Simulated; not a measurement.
# BaO (001) on SrMoO3(001): work function and capacitance

Wanted: Δφ, ε and EOT of BaO (001) on SrMoO3(001).

Main program and level: unnamed code; plane-wave DFT, PBE, built-in PAW.

### Step 1. Starting point

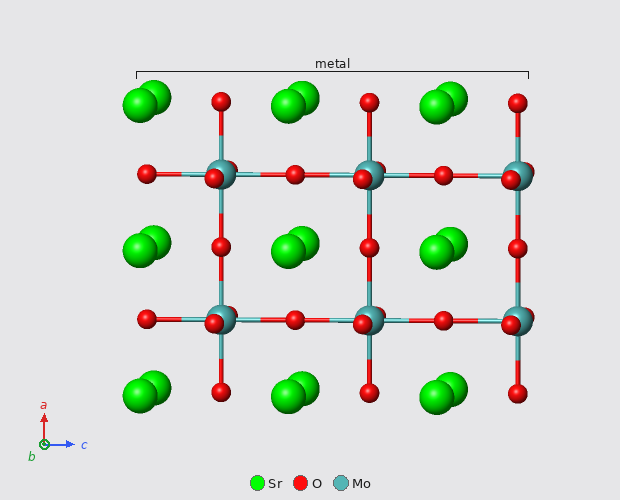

Start, viewed from the side, with the c axis across the page; strontium green, oxygen red, molybdenum teal. 2×1×1 cells are drawn. Some periodic images of atoms are drawn too.

The cell holds 15 atoms: 3 Sr, 9 O and 3 Mo. Its edges and angles: a = 3.917 Å, b = 3.917 Å, c = 28.032 Å, α = 90.0°, β = 90.0°, γ = 90.0°. Vacuum lies along c.

### Step 2. The bare metal

The metal alone, strained to the film's lattice, gives the work function from which the change is counted. The dipole correction removes the false field that a one-sided slab makes across the periodic vacuum, so each face gets a flat vacuum level of its own.

Contents of input.yaml:

```yaml
crystal:
  lattice:
    - [3.91737157, 0.0, 0.0]
    - [0.0, 3.91737157, 0.0]
    - [0.0, 0.0, 28.0315284028]
  atoms:
    - { symbol: Sr, position: [0.0, 0.0, 0.3210670453] }
    - { symbol: O, position: [0.5, 0.5, 0.3210670453] }
    - { symbol: Mo, position: [0.5, 0.5, 0.3926402272] }
    - { symbol: O, position: [0.0, 0.5, 0.3926402272] }
    - { symbol: O, position: [0.5, 0.0, 0.3926402272] }
    - { symbol: Sr, position: [0.0, 0.0, 0.4642134091] }
    - { symbol: O, position: [0.5, 0.5, 0.4642134091] }
    - { symbol: Mo, position: [0.5, 0.5, 0.5357865909] }
    - { symbol: O, position: [0.0, 0.5, 0.5357865909] }
    - { symbol: O, position: [0.5, 0.0, 0.5357865909] }
    - { symbol: Sr, position: [0.0, 0.0, 0.6073597728] }
    - { symbol: O, position: [0.5, 0.5, 0.6073597728] }
    - { symbol: Mo, position: [0.5, 0.5, 0.6789329547] }
    - { symbol: O, position: [0.0, 0.5, 0.6789329547] }
    - { symbol: O, position: [0.5, 0.0, 0.6789329547] }
kpoints:
  mp_grid: { grid: [10, 10, 1] }
hamiltonian:
  xc: pbe
scf:
  occupations: { method: fermi_dirac, width: 0.1 }
  convergence: { dr2_threshold: 1.0e-09 }
efield:
  axis: 3
  dipole_correction: true
  ramp_position: 0.97
  ramp_width: 0.06
relax:
  f_tol: 0.01
  max_steps: 90
  constraints: [{ sites: [0, 1, 2, 3, 4, 5, 6] }]
output:
  write_potential: true
  write_density: true
  volumetric_format: npy
```

Run with:

```
> dft run input.yaml --threads 4 --pin off --max-ram 12288MiB --backend cpu --events-out ev --progress --plain --runs-dir out
```

Numbers of over 12 decimals in the logs are rounded to 6 here.

Log:

```text
Engine: dft, aarch64-unknown-linux-gnu
Pseudopotentials: kind: paw
Pseudopotential: Sr, paw, valence charge 10, recommended cutoff 420 eV (normal), Sr.paw
Pseudopotential: O, paw, valence charge 6, recommended cutoff 420 eV (normal), O.paw
Pseudopotential: Mo, paw, valence charge 14, recommended cutoff 420 eV (normal), Mo.paw
Functional definition: PBE
  parameter kappa = 0.804
  parameter beta = 0.066725
  exchange = pbe_x(kappa = kappa, mu = beta*pi^2/3)
  correlation = pbe_c(beta = beta)
Crystal: 15 atoms, lattice volume = 430.166 Å³
Basis set: ecut = 420 eV, 8525 PW (Γ), exchange–correlation on 54×54×384 points (8 copies of the dense FFT grid, shifted against one another)
Bands: 78, of which v1, the nominal top of the filled ones, is band 63 counted from 1 (62 counted from 0)
Symmetry: 8 space group operations
Space group: P4mm (ITA 99), of the structure as read, at distance tolerance 7.5e-5 Å
k-points: 21 of 100
Non-local potential: Sr, projectors of the file, l = 0: 3, l = 1: 2, l = 2: 2
Non-local potential: O, projectors of the file, l = 0: 2, l = 1: 2, l = 2: 1
Non-local potential: Mo, projectors of the file, l = 0: 3, l = 1: 2, l = 2: 2, l = 3: 1
PAW form: soft (Blöchl's): semilocal exchange-correlation on the pseudo side does not see the compensation charge
PAW one-centre angular grid: Sr, 110 points (default); XC on 64 Gauss nodes
PAW one-centre angular grid: O, 110 points (default); XC on 64 Gauss nodes
PAW one-centre angular grid: Mo, 590 points (default); XC on 64 Gauss nodes
Initial density: superposition of atomic densities (neutral atoms: chi_scale 0, normalization atom), corrected by the library's trained network
Initial wavefunctions: pseudopotential atomic-orbital guess
Functional: x = pbe(κ = 0.804, μ = 0.219515), c = pbe(β = 0.066725)
SCF iter   1: F=—  HF=-30618.921664 eV  |F-HF|=—  |Δ(HF+E_count)|=         —  Δρ=4.23e-3  dr2=4.40e-1  ethr=1.77e-3  p=-0.101 e·Å  D=-4.24e-2 V/Å  ΔV_dip=1.19 eV  dr2_dipole=3.22e-1  V_vac-E_F(+/−)=3.07/1.88 eV  ⟨swp⟩=14.1  Hψ=10062  notcnv=0  defer=7
efield: sawtooth ramp at fractional position 0.9700 (set: `efield.ramp_position`, or a place that a band, a saddle search or an elastic batch's reference lends), width 0.0600; the density the first Hamiltonian is built on has a dipole p = -0.101 e·Å; the dipole correction subtracts the counter field D = -4.24e-2 V/Å, which shifts the + side's vacuum level by +1.19 eV against the − side's; the planar-averaged density in the ramp window peaks in size at 2.9e-5 e/Å³
preconditioner: auto → LDOS  [metal: Δε(μ)=0.000 eV  Ē_g=12.362 eV  σ=0.100 eV  W_gap=0.00  n_scr=70 (ndim 8)  ℏωp=17.5 eV  f_vac=0.533  D(μ)=7.23/eV (n_scr^D=42)  β→1.0]
SCF iter   2: F=—  HF=-30618.910088 eV  |F-HF|=—  |Δ(HF+E_count)|=   1.16e-2  Δρ=2.12e-3  dr2=1.69e-2  ethr=3.49e-4  p=-0.066 e·Å  D=-2.77e-2 V/Å  ΔV_dip=0.78 eV  dr2_dipole=1.25e-3  V_vac-E_F(+/−)=2.80/2.02 eV  ⟨swp⟩=2.3  Hψ=2504  notcnv=0  defer=14
SCF iter   3: F=—  HF=-30618.909874 eV  |F-HF|=—  |Δ(HF+E_count)|=   2.14e-4  Δρ=1.13e-3  dr2=5.01e-3  ethr=1.34e-5  p=-0.057 e·Å  D=-2.39e-2 V/Å  ΔV_dip=0.67 eV  dr2_dipole=4.17e-4  V_vac-E_F(+/−)=2.73/2.06 eV  ⟨swp⟩=2.3  Hψ=3228  notcnv=0  defer=14
SCF iter   4: F=—  HF=-30618.908983 eV  |F-HF|=—  |Δ(HF+E_count)|=   8.91e-4  Δρ=1.84e-4  dr2=2.78e-4  ethr=3.98e-6  p=-0.057 e·Å  D=-2.41e-2 V/Å  ΔV_dip=0.68 eV  dr2_dipole=2.72e-6  V_vac-E_F(+/−)=2.74/2.07 eV  ⟨swp⟩=2.0  Hψ=2767  notcnv=0  defer=14
SCF iter   5: F=—  HF=-30618.909056 eV  |F-HF|=—  |Δ(HF+E_count)|=   7.36e-5  Δρ=7.23e-5  dr2=4.29e-5  ethr=2.20e-7  p=-0.055 e·Å  D=-2.33e-2 V/Å  ΔV_dip=0.65 eV  dr2_dipole=6.37e-8  V_vac-E_F(+/−)=2.74/2.08 eV  ⟨swp⟩=2.3  Hψ=2496  notcnv=0  defer=14
SCF iter   6: F=—  HF=-30618.911196 eV  |F-HF|=—  |Δ(HF+E_count)|=   2.14e-3  Δρ=2.32e-5  dr2=6.06e-6  ethr=3.41e-8  p=-0.054 e·Å  D=-2.29e-2 V/Å  ΔV_dip=0.64 eV  dr2_dipole=3.10e-6  V_vac-E_F(+/−)=2.73/2.09 eV  ⟨swp⟩=2.5  Hψ=3110  notcnv=0  defer=14
SCF iter   7: F=—  HF=-30618.911951 eV  |F-HF|=—  |Δ(HF+E_count)|=   7.56e-4  Δρ=1.66e-5  dr2=1.81e-6  ethr=4.81e-9  p=-0.054 e·Å  D=-2.26e-2 V/Å  ΔV_dip=0.63 eV  dr2_dipole=4.14e-7  V_vac-E_F(+/−)=2.73/2.10 eV  ⟨swp⟩=2.6  Hψ=2518  notcnv=0  defer=13
SCF iter   8: F=—  HF=-30618.911953 eV  |F-HF|=—  |Δ(HF+E_count)|=   1.28e-6  Δρ=9.36e-6  dr2=4.92e-7  ethr=1.44e-9  p=-0.053 e·Å  D=-2.24e-2 V/Å  ΔV_dip=0.63 eV  dr2_dipole=2.67e-8  V_vac-E_F(+/−)=2.73/2.11 eV  ⟨swp⟩=2.7  Hψ=2630  notcnv=0  defer=13
SCF iter   9: F=—  HF=-30618.911953 eV  |F-HF|=—  |Δ(HF+E_count)|=   2.25e-7  Δρ=3.94e-6  dr2=7.65e-8  ethr=3.90e-10  p=-0.053 e·Å  D=-2.24e-2 V/Å  ΔV_dip=0.63 eV  dr2_dipole=3.40e-9  V_vac-E_F(+/−)=2.73/2.11 eV  ⟨swp⟩=2.4  Hψ=2561  notcnv=0  defer=13
SCF iter  10: F=—  HF=-30618.911953 eV  |F-HF|=—  |Δ(HF+E_count)|=   2.94e-8  Δρ=1.24e-6  dr2=8.75e-9  ethr=6.07e-11  p=-0.053 e·Å  D=-2.23e-2 V/Å  ΔV_dip=0.63 eV  dr2_dipole=1.77e-9  V_vac-E_F(+/−)=2.73/2.11 eV  ⟨swp⟩=2.6  Hψ=2651  notcnv=0  defer=13
SCF iter  11: F=-30618.911953 eV  HF=-30618.911953 eV  |F-HF|=1.00e-9  |Δ(HF+E_count)|=   1.47e-9  Δρ=3.97e-7  dr2=7.38e-10  ethr=1.00e-12  p=-0.053 e·Å  D=-2.23e-2 V/Å  ΔV_dip=0.63 eV  dr2_dipole=4.33e-11  V_vac-E_F(+/−)=2.73/2.11 eV  ⟨swp⟩=8.1  Hψ=12420  notcnv=0
WARN: efield: at this solve's end the planar-averaged density reaches 1.30e-5 e/Å³ inside the ramp window [0.9343, 0.0657] (bound 1e-5 e/Å³); the window's nearer edge stands 7.16 Å from this solve's nearest atom along the axis. Its work functions, free energy, forces, stress, dipole, levels and responses can be off, and this figure does not tell by how much. A short vacuum, a low `basis.ecutwfc` or `basis.ecutrho_ratio` and negative occupations (`scf.occupations.method`) can put density there. See the manual's quickstart, § The vacuum guard
SCF 1 converged in 11 iterations: F = -30618.911953 eV  dr2 = 7.38e-10
  greatest PAW one-centre occupation: 0.998 electrons in one spin orbital (limit 2), on the Mo atom at site 2 (counted from 0), in its partial waves of l = 0
relax step   1: F+E_penalty+E_count = -30618.91195299 eV  Δ(F+E_penalty+E_count) = +0.000e0 eV  max|allowed force component| = 1.809e0 eV/Å  Δτ_max = 0.0000 Å  (11 SCF iters, accepted)
Initial density: handed on by an earlier stage of this run
Initial wavefunctions: those handed on with the density
iter 1 solved again at ethr=6.88e-4 eV; its pass at ethr=3.10e-3 eV (dr2=8.67e-1 eV) is discarded
[...]
efield: sawtooth ramp at fractional position 0.9700 (set: `efield.ramp_position`, or a place that a band, a saddle search or an elastic batch's reference lends), width 0.0600; the density the first Hamiltonian is built on has a dipole p = -0.065 e·Å; the dipole correction subtracts the counter field D = -2.73e-2 V/Å, which shifts the + side's vacuum level by +0.77 eV against the − side's; the planar-averaged density in the ramp window peaks in size at 1.4e-5 e/Å³
preconditioner: auto → LDOS  [metal: Δε(μ)=0.018 eV  Ē_g=12.432 eV  σ=0.100 eV  W_gap=0.04  n_scr=70 (ndim 8)  ℏωp=17.5 eV  f_vac=0.535  D(μ)=6.60/eV (n_scr^D=34)  β→1.0]
SCF iter   2: F=—  HF=-30619.012511 eV  |F-HF|=—  |Δ(HF+E_count)|=   2.13e-3  Δρ=2.66e-5  dr2=5.78e-6  ethr=2.84e-8  p=-0.065 e·Å  D=-2.73e-2 V/Å  ΔV_dip=0.76 eV  dr2_dipole=9.17e-7  V_vac-E_F(+/−)=2.87/2.10 eV  ⟨swp⟩=2.0  Hψ=3179  notcnv=0  defer=24
SCF iter   3: F=—  HF=-30619.013253 eV  |F-HF|=—  |Δ(HF+E_count)|=   7.42e-4  Δρ=7.15e-6  dr2=2.39e-7  ethr=4.58e-9  p=-0.065 e·Å  D=-2.73e-2 V/Å  ΔV_dip=0.76 eV  dr2_dipole=3.36e-8  V_vac-E_F(+/−)=2.87/2.10 eV  ⟨swp⟩=2.0  Hψ=2889  notcnv=0  defer=24
SCF iter   4: F=—  HF=-30619.013253 eV  |F-HF|=—  |Δ(HF+E_count)|=   8.85e-8  Δρ=3.05e-6  dr2=5.27e-8  ethr=1.90e-10  p=-0.065 e·Å  D=-2.73e-2 V/Å  ΔV_dip=0.76 eV  dr2_dipole=2.02e-9  V_vac-E_F(+/−)=2.87/2.10 eV  ⟨swp⟩=2.9  Hψ=3094  notcnv=0  defer=24
SCF iter   5: F=—  HF=-30619.013253 eV  |F-HF|=—  |Δ(HF+E_count)|=   5.03e-9  Δρ=1.34e-6  dr2=1.54e-8  ethr=4.18e-11  p=-0.065 e·Å  D=-2.73e-2 V/Å  ΔV_dip=0.76 eV  dr2_dipole=3.11e-9  V_vac-E_F(+/−)=2.87/2.10 eV  ⟨swp⟩=2.0  Hψ=2724  notcnv=0  defer=24
SCF iter   6: F=—  HF=-30619.013253 eV  |F-HF|=—  |Δ(HF+E_count)|=  3.20e-10  Δρ=3.38e-7  dr2=1.22e-9  ethr=1.22e-11  p=-0.065 e·Å  D=-2.73e-2 V/Å  ΔV_dip=0.76 eV  dr2_dipole=2.93e-10  V_vac-E_F(+/−)=2.87/2.10 eV  ⟨swp⟩=1.7  Hψ=2191  notcnv=0  defer=24
SCF iter   7: F=-30619.013253 eV  HF=-30619.013253 eV  |F-HF|=6.55e-11  |Δ(HF+E_count)|=  7.42e-10  Δρ=9.09e-8  dr2=1.01e-10  ethr=1.00e-12  p=-0.065 e·Å  D=-2.73e-2 V/Å  ΔV_dip=0.76 eV  dr2_dipole=5.25e-11  V_vac-E_F(+/−)=2.87/2.10 eV  ⟨swp⟩=9.0  Hψ=10338  notcnv=0
WARN: efield: at this solve's end the planar-averaged density reaches 1.36e-5 e/Å³ inside the ramp window [0.9343, 0.0657] (bound 1e-5 e/Å³); the window's nearer edge stands 7.14 Å from this solve's nearest atom along the axis. Its work functions, free energy, forces, stress, dipole, levels and responses can be off, and this figure does not tell by how much. A short vacuum, a low `basis.ecutwfc` or `basis.ecutrho_ratio` and negative occupations (`scf.occupations.method`) can put density there. See the manual's quickstart, § The vacuum guard
SCF 5 converged in 7 iterations: F = -30619.013253 eV  dr2 = 1.01e-10
relax step   5: F+E_penalty+E_count = -30619.01325265 eV  Δ(F+E_penalty+E_count) = -7.484e-6 eV  max|allowed force component| = 5.437e-3 eV/Å  Δτ_max = 0.0011 Å  (7 SCF iters, accepted)
NSCF: frozen V_eff on 21 k-points
the band table was solved once a step of the walk had ended and its energy, with any forces and stress, was formed, with the checks that follow a solve (8788 applications of the Hamiltonian). They found nothing against the state; the energy, forces and stress were not computed again (output.eigenvalues in the input reference)
WARN: The output density's exchange-correlation potential varies sharply where the density is thin. Do not read a vacuum level from v_tot or v_xc, or from such a field of the output density. On a cell that repeats whose density bears no net charge and no dipole along the vacuum's axis use v_es (v_loc + v_h of the components); under efield.dipole_correction with no amplitude use v_es + v_field, which holds any externa [...]
SCF converged after 7 iterations
Free energy (F): -30619.013253 eV
Harris-Foulkes:  -30619.013253 eV  (|F-HF|=6.55e-11)
Internal energy: -30618.798678 eV  (E = F + TS)
E sigma→0 (E₀):  -30618.905965 eV
Entropy (-TS):   -0.214575 eV (-14.305 meV/atom)
Fermi energy:    4.714658 eV
Dipole field:    D = -0.027266 V/Å  (p = -0.064818 e·Å, saw-weighted, corrected)
Work function:   Φ+ = 2.8655 eV   Φ− = 2.1012 eV
Levels:          The Fermi level and band energies are counted from a zero that moves with the ramp; work functions are not
Vacuum region:   at the solve's end the planar-averaged density reaches 1.36e-5 e/Å³ inside the ramp window [0.9343, 0.0657] (bound 1e-5 e/Å³)
--- Per-component energies (eV) ---
  E_band       = -1660.357803
  E_kinetic    = 3640.213566
  E_local      = -152349.111557  (includes V_loc(G=0)·N_el)
  E_nonlocal   = 1463.162072
  E_hartree    = 74240.165602
  E_xc         = -1736.682445
  E_vxc        = -2023.574836  (∫ρ·V_xc dr)
  E_paw        = -19108.572784  (= ΣΔE_a)
  E_vpaw       = -872.241146  (= ΣTr[D̂ρ^β])
  E_aug_tail   = 0.021992  (compensation charges beyond the density's cutoff)
  E_efield     = 0.000884  (sawtooth field / dipole correction)
  E_vefield    = 0.837940  (∫n·V_field dr)
  E_ewald      = 63232.003992
  E_smearing   = -0.214575  (= −TS)
  E_closure    = 0.000000  (closes the sum)
  Σ components = -30619.013253   (vs F -30619.013253, Δ=0.00e0)
--- Forces (eV/Å), atoms counted from 1 ---
  atom   1  Sr     0.00000000     0.00000000     0.62204447
  atom   2  O     -0.00000000     0.00000000    -0.81386774
  atom   3  Mo    -0.00000000    -0.00000000    -0.27376161
  atom   4  O     -0.00000000     0.00000000    -0.03658264
  atom   5  O     -0.00000000     0.00000000    -0.03658264
  atom   6  Sr     0.00000000     0.00000000     0.08763880
  atom   7  O      0.00000000    -0.00000000     0.44880893
  atom   8  Mo     0.00000000    -0.00000000     0.00543717
  atom   9  O      0.00000000     0.00000000    -0.00175918
  atom  10  O     -0.00000000    -0.00000000    -0.00175918
  atom  11  Sr    -0.00000000    -0.00000000    -0.00201022
  atom  12  O     -0.00000000    -0.00000000    -0.00299871
  atom  13  Mo     0.00000000    -0.00000000     0.00291980
  atom  14  O      0.00000000    -0.00000000     0.00124798
  atom  15  O     -0.00000000    -0.00000000     0.00124798
  max |Σ_I F_I| component: 2.32e-5 eV/Å
--- Band table (eV; the first three rows and the last of 21) ---
  k-point 0: bands = [... 59 lower, 1.0340, 2.7606, 2.8547, 3.0944, 3.0944, 3.1993, 4.1004, 4.1004, ... 11 higher]
  k-point 1: bands = [... 59 lower, 0.9742, 3.0695, 3.1234, 3.1849, 3.3286, 3.5408, 4.1104, 4.1738, ... 11 higher]
  k-point 2: bands = [... 59 lower, 1.0650, 3.1282, 3.8452, 3.8842, 3.9410, 4.1490, 4.2722, 4.4858, ... 11 higher]
  k-point 20: bands = [... 59 lower, 1.8574, 5.6671, 5.6671, 6.0231, 6.0231, 6.0370, 6.3280, 6.3280, ... 11 higher]
--- Relaxed structure (5 steps of the walk, 5 accepted, 0 SCFs on fresh bases) ---
  F+E_penalty+E_count = -30619.01325265 eV   max|allowed force component| = 5.437e-3 eV/Å
  atoms:
    - { symbol: Sr, position: [0.0, 0.0, 0.3210670453] }
    - { symbol: O, position: [0.500000, 0.500000, 0.3210670453] }
    - { symbol: Mo, position: [0.500000, 0.500000, 0.3926402272] }
    - { symbol: O, position: [0.0, 0.500000, 0.3926402272] }
    - { symbol: O, position: [0.500000, 0.0, 0.3926402272] }
    - { symbol: Sr, position: [0.0, 0.0, 0.4642134091] }
    - { symbol: O, position: [0.500000, 0.500000, 0.4642134091] }
    - { symbol: Mo, position: [0.500000, 0.500000, 0.535049] }
    - { symbol: O, position: [-4.562405126613438e-19, 0.500000, 0.535458] }
    - { symbol: O, position: [0.500000, 0, 0.535458] }
    - { symbol: Sr, position: [6.96498020294046e-18, 0.0, 0.612370] }
    - { symbol: O, position: [0.500000, 0.500000, 0.607248] }
    - { symbol: Mo, position: [0.500000, 0.500000, 0.677235] }
    - { symbol: O, position: [1.0480513854446319e-18, 0.500000, 0.679687] }
    - { symbol: O, position: [0.500000, 0, 0.679687] }
```

Wall time 1.8 min (4 threads of Arm Neoverse V1, shared host); peak memory 1.3 GiB; 7.1 min of CPU time.

This run has no spin polarisation, although Mo can carry a moment.

Relaxation path:

```
step  energy less that of the first step (eV)  largest force component (eV/Å)
   1                                   0.0000                          1.8086
   2                                  -0.0832                          0.4385
   3                                  -0.1011                          0.0724
   4                                  -0.1013                          0.0223
   5                                  -0.1013                          0.0054
```

The run keeps the 8 symmetry operations that it works with, so distortions that break them were not tested.

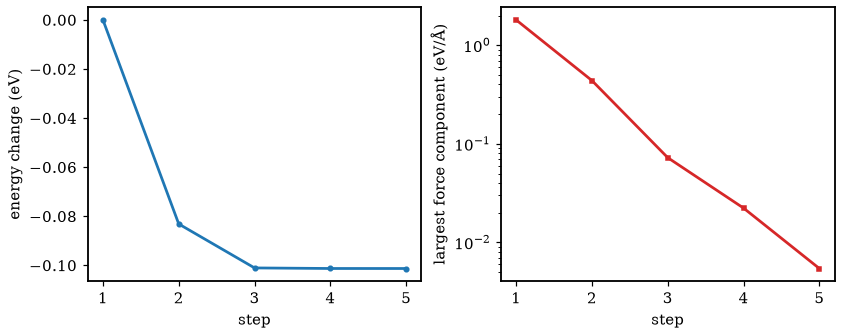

Energy and largest force along the relaxation.

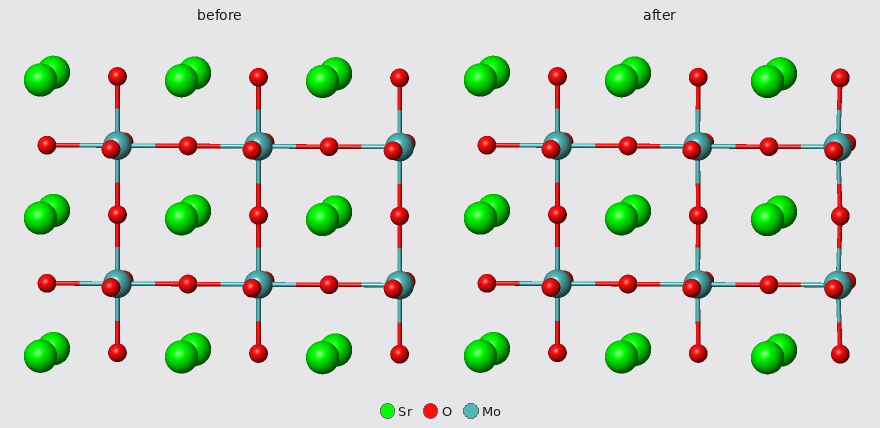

The structure before and after the relaxation, drawn at the same scale.

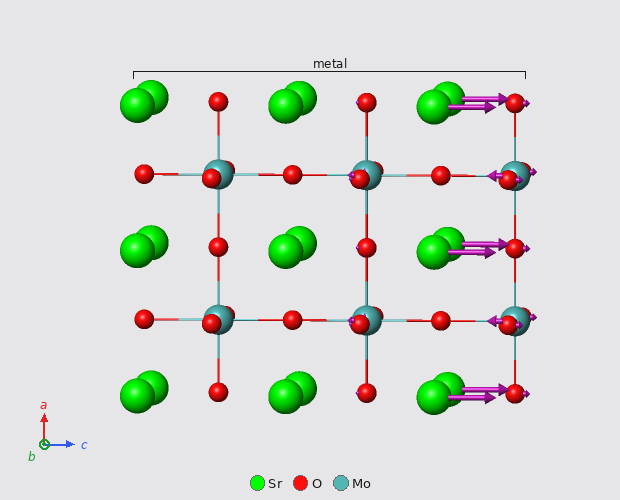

Displacements in the relaxation, exaggerated; the longest in the cell stands for 0.14 Å. 2×1×1 cells are drawn. Some periodic images of atoms are drawn too.

The atoms that moved most (Å):

```
atom     dx     dy      dz  length
Sr11  0.000  0.000   0.140   0.140
Mo13  0.000  0.000  -0.048   0.048
 O15  0.000  0.000   0.021   0.021
 O14  0.000  0.000   0.021   0.021
 Mo8  0.000  0.000  -0.021   0.021
  O9  0.000  0.000  -0.009   0.009
 O10  0.000  0.000  -0.009   0.009
```

Numbers from this step:

```
energy at zero smearing        : -30618.9060 eV
work function, upper face      : 2.866 eV
work function, lower face      : 2.101 eV
dipole along the normal        : -0.06482 e·Å
step between the vacuum levels : 0.7643 eV
```

Running mean over 4.013 and then 2.77 Å of the planar mean; the ramp of the sawtooth is left out. Electron's electrostatic potential energy less the Fermi level against z:

```
z (Å)  electron's electrostatic potential energy less the Fermi level (eV)
    4                                                                 2.01
    6                                                                0.721
    8                                                                -4.38
   10                                                                -9.27
   12                                                                -10.3
   14                                                                -10.1
   16                                                                -9.96
   18                                                                -9.12
   20                                                                -3.69
   22                                                                 1.84
   24                                                                 2.86
```

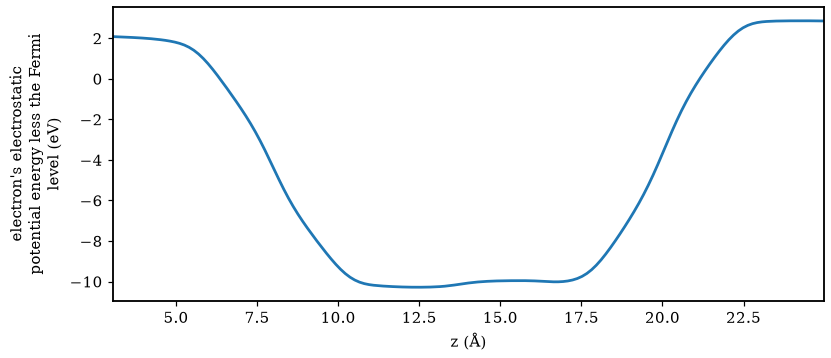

Electron's electrostatic potential energy less the Fermi level against z.

The relaxation took 5 steps and lowered the energy by 0.10 eV; the largest force on the free atoms ends at 0.0054 eV/Å.

The work function of the upper face is 2.87 eV.

(Continued in part 2 of 5.)

[Logs are printed without paths, hosts, clocks, repeated set-up lines and the standing remarks that a program may print on its own settings, such as how far it seeks lower states.]

[Hosts, paths, dates, database ids (printed as entryN), source tags and the programs' standing remarks are cut or masked in the printed files.]

[Maps of the electrostatic potential energy from the program leave out the sawtooth potential of an applied field or a dipole correction, so their vacuum need not be flat; planar profiles and work functions include it.]
